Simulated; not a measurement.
# Layer-resolved density of states of four layers of 1T-PtSe₂

The density of states of four layers of 1T-PtSe₂, projected onto the atoms of each layer (PBE-D3(BJ), 12 × 12 k-points in the plane). Symbols along the top name the layers, the dashed line is the Fermi level. The brightest or darkest 1 % of values share one colour.

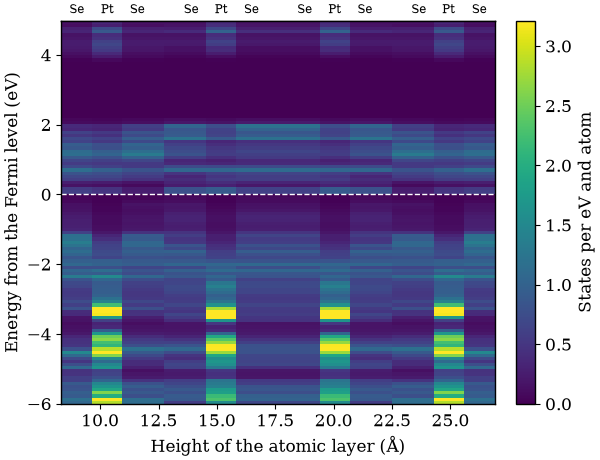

Within 1 eV of the Fermi level the Se layers at 9.0, 16.5, 18.8 and 26.2 Å have the most states, 0.39 per eV and atom, and the Se layers at 11.6 and 23.6 Å the fewest, 0.29. Spin–orbit coupling is left out.

Values given without a source come from calculations.

The run (SCF, bands and DOS, PBE-D3(BJ), PtSe2, 12 atoms, k-mesh 12×12×1, cutoff 420 eV) took 63 s on 4 threads of AMD EPYC 7R13 (Zen 3), shared host.
